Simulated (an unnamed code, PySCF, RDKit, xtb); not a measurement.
# Si2N2HF: a search for the lowest isomer, part 2 of 3

Given the formula Si2N2HF and nothing else, which arrangement of the atoms is the most stable in the gas at 298.15 K, and what are its properties?

xtb, the unnamed code and PySCF; isolated molecules.

## 6. Refinement at B3LYP-D3(BJ)/6-311G**

3 candidates are relaxed at B3LYP-D3(BJ)/6-311G** (chosen among the lowest in one piece). The first, c651a:

Input file input.yaml:

```yaml
crystal:
  periodic: [false, false, false]
  atoms:
    - {symbol: F, position_ang: [-0.593266, -2.336040, 1.429363]}
    - {symbol: "N", position_ang: [-0.075766, 0.127875, 0.784634]}
    - {symbol: "N", position_ang: [-1.753707, -1.361632, -1.090672]}
    - {symbol: Si, position_ang: [-0.892642, -1.246128, 0.267485]}
    - {symbol: Si, position_ang: [0.552647, 1.600782, 0.931664]}
    - {symbol: H, position_ang: [-2.220834, -2.223362, -1.334532]}
basis:
  gaussian: {orbitals: 6-311G_st__st_-spherical.json}
hamiltonian: {xc: {name: B3LYP}, dispersion: d3bj}
scf: {lower_state_search: off}
relax: {f_tol: 0.003}
```

The basis set 6-311G** is read from a file made from the Basis Set Exchange's data (not shown).

Command:

```
$ dft run input.yaml --threads 2 --pin off --max-ram 4350MiB --events-out events.jsonl --progress --plain --runs-dir runs
```

The program printed, cut to the lines that bear on the results:

```text
Warning: RAYON_NUM_THREADS=2 ignored (pool sized by the plan → 2); use --threads N
[...]
Functional definition: B3LYP
  name "B3LYP"
[...]
970 factors; their error is unknown
[...]
mean field -21472.26983638 eV, -789.0913620598 hartree, gradient 7.5e-6 eV, S^2 0.000000; 0 other end points of the search recorded, 0 dependent functions left out
[...]
reference -21472.27008398 eV, -789.0913711587 hartree; 26, 26 occupied and 86, 86 virtual orbitals, 970 factors
[...]
Atom 2 at    -1.753517    -1.395663    -1.067317 Å, force     0.000819     0.001676     0.000399 eV/Å
Atom 3 at    -0.893403    -1.223559     0.253831 Å, force    -0.000031     0.000448    -0.000679 eV/Å
Atom 4 at     0.596807     1.558069     1.029210 Å, force     0.000126     0.000064     0.000086 eV/Å
Atom 5 at    -2.219417    -2.258821    -1.313651 Å, force    -0.000278    -0.001285     0.000358 eV/Å
Dipole moment:     0.367476     0.457822     0.330303 e Å
Checks for a lower state left out: stability, starts, cluster_reference, orbital_swaps, neighbouring_geometries, increment
```

It took 11 s on 2 threads of Arm Neoverse V2, shared host.

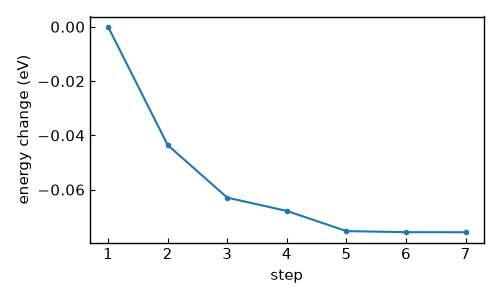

Energy along the run, all evaluated steps.

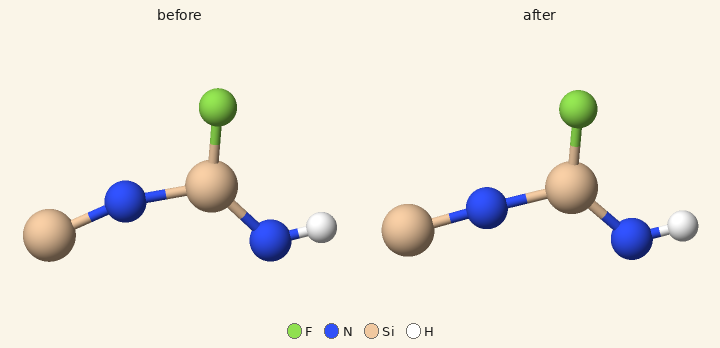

Before and after, at one scale.

After the run. Bond lengths: F1–Si4 1.615 Å, N2–Si4 1.675 Å, N3–Si4 1.586 Å, N2–Si5 1.575 Å, N3–H6 1.011 Å. Angles: F1–Si4–N2 107.9°, F1–Si4–N3 128.3°, N2–Si4–N3 123.8°, Si4–N2–Si5 177.8°, Si4–N3–H6 123.1°.

## 7. Ranking at B3LYP-D3(BJ)/6-311G**

| label | spin | r2SCAN-D4/def2-SVP (kcal/mol) | B3LYP-D3(BJ)/6-311G**, relaxed (kcal/mol) | time |
| --- | --- | --- | --- | --- |
| c651a | singlet | 0.0 | 0.0 | 11 s |
| c974a | singlet | 1.0 | 1.3 | 15 s |
| c540a | singlet | 28.6 | 29.1 | 27 s |

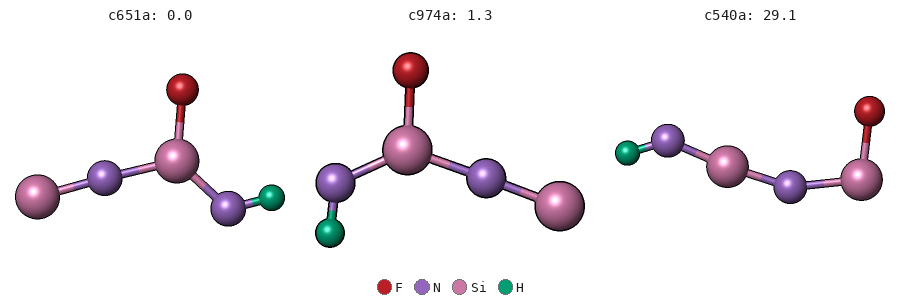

The relaxed structures, with energies at B3LYP-D3(BJ)/6-311G** in kcal/mol.

## 8. Harmonic analysis of the finalists

The lowest few in one piece go on as finalists. Harmonic vibrations at B3LYP-D3(BJ)/6-311G** test each finalist and give the zero-point energy and the thermal terms. The first, c651a:

Input file input.yaml:

```yaml
crystal:
  periodic: [false, false, false]
  atoms:
    - symbol: F
      position_ang: [-0.599339, -2.315244, 1.406717]
    - symbol: "N"
      position_ang: [-0.114699, 0.196714, 0.679152]
    - symbol: N
      position_ang: [-1.753517, -1.395663, -1.067317]
    - symbol: Si
      position_ang: [-0.893403, -1.223559, 0.253831]
    - symbol: Si
      position_ang: [0.596807, 1.558069, 1.029210]
    - symbol: H
      position_ang: [-2.219417, -2.258821, -1.313651]
basis:
  gaussian:
    orbitals: 6-311G_st__st_-spherical.json
hamiltonian:
  xc: {name: B3LYP}
  dispersion: d3bj
scf:
  lower_state_search: "off"
phonons: {}
```

The basis set 6-311G** is read from a file made from the Basis Set Exchange's data (not shown).

Command:

```
$ dft run input.yaml --threads 2 --pin off --max-ram 4350MiB --events-out events.jsonl --progress --plain --runs-dir runs
```

The program printed, cut to the lines that bear on the results:

```text
Warning: RAYON_NUM_THREADS=2 ignored (pool sized by the plan → 2); use --threads N
[... 2 set-up lines as earlier in the session ...]
[...]
970 factors; their error is unknown
[...]
mean field -21472.34490107 eV, -789.0941206361 hartree, gradient 8.2e-6 eV, S^2 0.000000; 0 other end points of the search recorded, 0 dependent functions left out
[...]
reference -21472.34514982 eV, -789.0941297775 hartree; 26, 26 occupied and 86, 86 virtual orbitals, 970 factors
[...]
Atom 4 at     0.596807     1.558069     1.029210 Å, force     0.000145     0.000085     0.000105 eV/Å
Atom 5 at    -2.219417    -2.258821    -1.313651 Å, force    -0.000266    -0.001283     0.000376 eV/Å
Dipole moment:     0.367476     0.457821     0.330302 e Å
Vibrations: 95.88 139.78 280.30 326.09 372.21 566.38 578.54 639.96 859.90 1190.69 1416.65 3617.94 cm⁻¹, zero-point energy 0.625148 eV
Checks for a lower state left out: stability, starts, cluster_reference, orbital_swaps, neighbouring_geometries, increment
```

Run time: 48 s. Hardware: 2 threads of Arm Neoverse V2, shared host.

## 9. Zero-point energy and free-energy terms

At 298.15 K and 1 atm, ideal gas, rigid rotor and harmonic oscillator:

| label | SMILES | spin | point group | lowest mode (cm⁻¹) | zero-point (kcal/mol) | G − E (kcal/mol) |
| --- | --- | --- | --- | --- | --- | --- |
| c651a | N=[Si](F)N=[Si] | singlet | Cs | 96 | 14.4 | -4.8 |
| c974a | N=[Si](F)N=[Si] | singlet | Cs | 101 | 14.4 | -4.8 |
| c540a | N=[Si]=N[Si]F | singlet | Cs | 38 | 13.0 | -7.6 |

## 10. Last filter: a higher level

Single points at CCSD(T)/def2-SVP + MP2/def2-TZVPP - MP2/def2-SVP on the refined geometries decide the order.

c651a, CCSD(T)/def2-SVP:

Input file input.yaml:

```yaml
crystal:
  periodic: [false, false, false]
  atoms:
    - {symbol: F, position_ang: [-0.599339, -2.315244, 1.406717]}
    - {symbol: N, position_ang: [-0.114699, 0.196714, 0.679152]}
    - {symbol: "N", position_ang: [-1.753517, -1.395663, -1.067317]}
    - {symbol: Si, position_ang: [-0.893403, -1.223559, 0.253831]}
    - {symbol: Si, position_ang: [0.596807, 1.558069, 1.029210]}
    - {symbol: H, position_ang: [-2.219417, -2.258821, -1.313651]}
basis:
  gaussian:
    orbitals: def2-SVP
correlation:
  method: ccsd_t
  frozen_orbitals: {Si: 5, "N": 1, F: 1, H: 0}
```

Command:

```
$ dft run input.yaml --threads 2 --pin off --max-ram 4350MiB --events-out events.jsonl --progress --plain --runs-dir runs
```

The program printed, cut to the lines that bear on the results:

```text
Warning: RAYON_NUM_THREADS=2 ignored (pool sized by the plan → 2); use --threads N
Functional definition: HF
  name "HF"
[...]
794 factors; integrals over basis functions are off by at most 6.5e-4 eV
[...]
mean field -21401.08140382 eV, -786.4752354165 hartree, gradient 1.9e-6 eV, S^2 0.000000; 0 other end points of the search recorded, 0 dependent functions left out
13 core orbitals not correlated: weight in the atoms' cores, before any rotation towards them, 1.000 or more for the frozen orbitals, at most 0.000 for the correlated occupied ones
reference -21401.08140382 eV, -786.4752354165 hartree; 13, 13 occupied and 57, 57 virtual orbitals, 794 factors
second order -18.26993100 eV of doubles, -0.00000000 eV of singles
cycle   1  -18.07813681 eV  change    1.9e-1 eV  update   1.5e-1
[...]
cycle  12  -18.83270152 eV  change   -5.6e-6 eV  update   8.9e-6
perturbative correction -0.66818570 eV, -0.0245553714 hartree
Total energy: -21420.58229104 eV, -787.1918798035 hartree
```

It took 3.3 s on 2 threads of Arm Neoverse V2, shared host.

## 11. c651a at MP2/def2-TZVPP

Input file input.yaml:

```yaml
crystal:
  periodic: [false, false, false]
  atoms:
    - {symbol: F, position_ang: [-0.599339, -2.315244, 1.406717]}
    - {symbol: "N", position_ang: [-0.114699, 0.196714, 0.679152]}
    - {symbol: N, position_ang: [-1.753517, -1.395663, -1.067317]}
    - {symbol: Si, position_ang: [-0.893403, -1.223559, 0.253831]}
    - {symbol: Si, position_ang: [0.596807, 1.558069, 1.029210]}
    - {symbol: H, position_ang: [-2.219417, -2.258821, -1.313651]}
basis:
  gaussian:
    orbitals: def2-TZVPP
correlation:
  method: mp2
  frozen_orbitals: {Si: 5, "N": 1, F: 1, H: 0}
```

Command:

```
$ dft run input.yaml --threads 2 --pin off --max-ram 4350MiB --events-out events.jsonl --progress --plain --runs-dir runs
```

The program printed, cut to the lines that bear on the results:

```text
Warning: RAYON_NUM_THREADS=2 ignored (pool sized by the plan → 2); use --threads N
[... 2 set-up lines as earlier in the session ...]
[...]
1179 factors; integrals over basis functions are off by at most 9.4e-4 eV
[...]
mean field -21414.26728760 eV, -786.9598077077 hartree, gradient 1.7e-6 eV, S^2 0.000000; 0 other end points of the search recorded, 0 dependent functions left out
13 core orbitals not correlated: weight in the atoms' cores, before any rotation towards them, 1.000 or more for the frozen orbitals, at most 0.000 for the correlated occupied ones
reference -21414.26728760 eV, -786.9598077077 hartree; 13, 13 occupied and 165, 165 virtual orbitals, 1179 factors
second order -23.18747325 eV of doubles, -0.00000000 eV of singles
Total energy: -21437.45476085 eV, -787.8119316325 hartree
```

Wall time 3.3 s (2 threads of Arm Neoverse V2, shared host).

## 12. c974a at CCSD(T)/def2-SVP

Input file input.yaml:

```yaml
crystal:
  periodic: [false, false, false]
  atoms:
    - {symbol: F, position_ang: [0.019219, -0.212040, -0.490332]}
    - {symbol: N, position_ang: [-1.867481, 1.460269, 0.532869]}
    - {symbol: N, position_ang: [-1.799277, -1.546717, 0.893037]}
    - {symbol: Si, position_ang: [-1.320698, -0.022215, 0.370859]}
    - {symbol: Si, position_ang: [-2.273495, -2.964423, 1.397938]}
    - {symbol: H, position_ang: [-2.708215, 1.648103, 1.064185]}
basis:
  gaussian:
    orbitals: def2-SVP
correlation:
  method: ccsd_t
  frozen_orbitals: {Si: 5, "N": 1, F: 1, H: 0}
```

Command:

```
$ dft run input.yaml --threads 2 --pin off --max-ram 4350MiB --events-out events.jsonl --progress --plain --runs-dir runs
```

The program printed, cut to the lines that bear on the results:

```text
Warning: RAYON_NUM_THREADS=2 ignored (pool sized by the plan → 2); use --threads N
[... 2 set-up lines as earlier in the session ...]
[...]
794 factors; integrals over basis functions are off by at most 5.7e-4 eV
[...]
mean field -21401.03623976 eV, -786.4735756679 hartree, gradient 1.3e-6 eV, S^2 0.000000; 0 other end points of the search recorded, 0 dependent functions left out
13 core orbitals not correlated: weight in the atoms' cores, before any rotation towards them, 1.000 or more for the frozen orbitals, at most 0.000 for the correlated occupied ones
reference -21401.03623976 eV, -786.4735756679 hartree; 13, 13 occupied and 57, 57 virtual orbitals, 794 factors
second order -18.26199060 eV of doubles, -0.00000000 eV of singles
cycle   1  -18.07081397 eV  change    1.9e-1 eV  update   1.5e-1
[...]
cycle  12  -18.82872208 eV  change   -6.6e-7 eV  update   9.1e-6
perturbative correction -0.67147139 eV, -0.0246761183 hartree
Total energy: -21420.53643323 eV, -787.1901945602 hartree
```

Run time: 3.3 s. Hardware: 2 threads of Arm Neoverse V2, shared host.

For c540a the log finds that unrestricted Hartree-Fock orbitals lie lower, a sign to watch the closed-shell reference there.

## 13. The ranking

Energies in kcal/mol from c651a; G adds the thermal terms to the CCSD(T)/def2-SVP + MP2/def2-TZVPP - MP2/def2-SVP energy. The columns left of the relaxed level are at the tight-binding geometries.

| label | SMILES | spin | GFN2-xTB | HF/STO-3G | r2SCAN-D4/def2-SVP | B3LYP-D3(BJ)/6-311G** | HF/def2-SVP | MP2/def2-SVP | CCSD(T)/def2-SVP + MP2/def2-TZVPP - MP2/def2-SVP | G | share at equilibrium | T1 |
| --- | --- | --- | --- | --- | --- | --- | --- | --- | --- | --- | --- | --- |
| c651a | N=[Si](F)N=[Si] | singlet | 0.0 | 0.0 | 0.0 | 0.0 | 0.0 | 0.0 | 0.0 | 0.0 | 78.6 % | 0.023 |
| c974a | N=[Si](F)N=[Si] | singlet | -1.7 | -0.4 | 1.0 | 1.3 | 1.0 | 1.2 | 0.8 | 0.8 | 21.4 % | 0.023 |
| c540a | N=[Si]=N[Si]F | singlet | 7.2 | 42.2 | 28.6 | 29.1 | 32.1 | 31.1 | 31.2 | 28.4 | < 0.1 % | 0.022 |

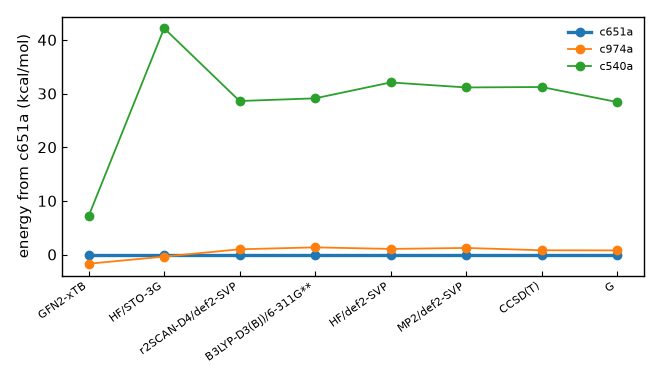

The finalists at each level, measured from c651a.

Lowest found: c651a, `N=[Si](F)N=[Si]`, a singlet of point group Cs. Bond lengths: F1–Si4 1.615 Å, N2–Si4 1.675 Å, N3–Si4 1.586 Å, N2–Si5 1.575 Å, N3–H6 1.011 Å. Angles: F1–Si4–N2 107.9°, F1–Si4–N3 128.3°, N2–Si4–N3 123.8°, Si4–N2–Si5 177.8°, Si4–N3–H6 123.1°.

```xyz
6

F    -0.5993   -2.3152    1.4067
N    -0.1147    0.1967    0.6792
N    -1.7535   -1.3957   -1.0673
Si   -0.8934   -1.2236    0.2538
Si    0.5968    1.5581    1.0292
H    -2.2194   -2.2588   -1.3137
```

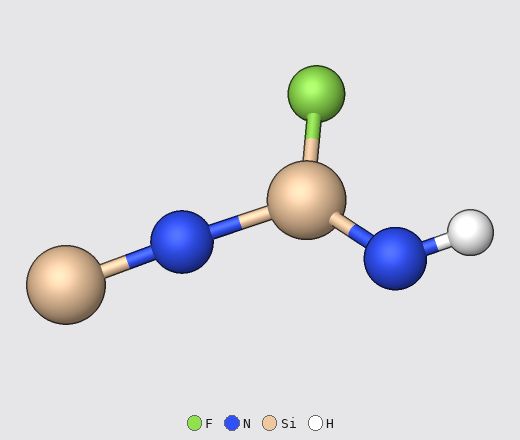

The lowest structure found, seen from a chosen angle (fluorine green, nitrogen blue, silicon light orange, hydrogen white).

## 14. Density, orbitals and dipole (PBE0/def2-TZVPD)

Input file input.yaml:

```yaml
crystal:
  periodic: [false, false, false]
  atoms:
    - symbol: F
      position_ang: [-0.599339, -2.315244, 1.406717]
    - symbol: "N"
      position_ang: [-0.114699, 0.196714, 0.679152]
    - symbol: N
      position_ang: [-1.753517, -1.395663, -1.067317]
    - symbol: Si
      position_ang: [-0.893403, -1.223559, 0.253831]
    - symbol: Si
      position_ang: [0.596807, 1.558069, 1.029210]
    - symbol: H
      position_ang: [-2.219417, -2.258821, -1.313651]
basis:
  gaussian: {orbitals: def2-TZVPD}
hamiltonian: {xc: {name: PBE0}}
magnetization: {spin_polarized: false}
output: {forces: true, orbitals: {seedname: orbitals}}
```

Command:

```
$ dft run input.yaml --threads 2 --pin off --max-ram 4350MiB --events-out events.jsonl --progress --plain --runs-dir runs
```

The program printed, cut to the lines that bear on the results:

```text
Warning: RAYON_NUM_THREADS=2 ignored (pool sized by the plan → 2); use --threads N
Functional definition: PBE0
  name "PBE0"
[...]
1198 factors; their error is unknown
[...]
mean field -21460.00257544 eV, -788.6405485353 hartree, gradient 2.2e-5 eV, S^2 0.000000; 0 other end points of the search recorded, 0 dependent functions left out
[...]
reference -21460.00261308 eV, -788.6405499185 hartree; 26, 26 occupied and 183, 183 virtual orbitals, 1198 factors
[...]
Atom 1 at    -0.114699     0.196714     0.679152 Å, force     0.083652     0.153638     0.045321 eV/Å
Atom 2 at    -1.753517    -1.395663    -1.067317 Å, force     0.116535     0.000968     0.192692 eV/Å
Atom 3 at    -0.893403    -1.223559     0.253831 Å, force     0.130800    -0.298957     0.398699 eV/Å
Atom 4 at     0.596807     1.558069     1.029210 Å, force    -0.236413    -0.449833    -0.117895 eV/Å
Atom 5 at    -2.219417    -2.258821    -1.313651 Å, force     0.045808     0.047047     0.047305 eV/Å
Dipole moment:     0.434440     0.536188     0.393554 e Å
```

Wall time 6.6 s (2 threads of Arm Neoverse V2, shared host); peak memory 0.53 GiB.

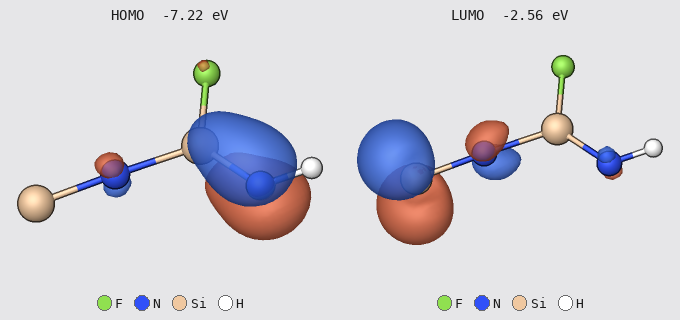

Frontier orbitals of this run, surfaces at ±0.2 Å^-3/2.

(Continued in part 3 of 3.)
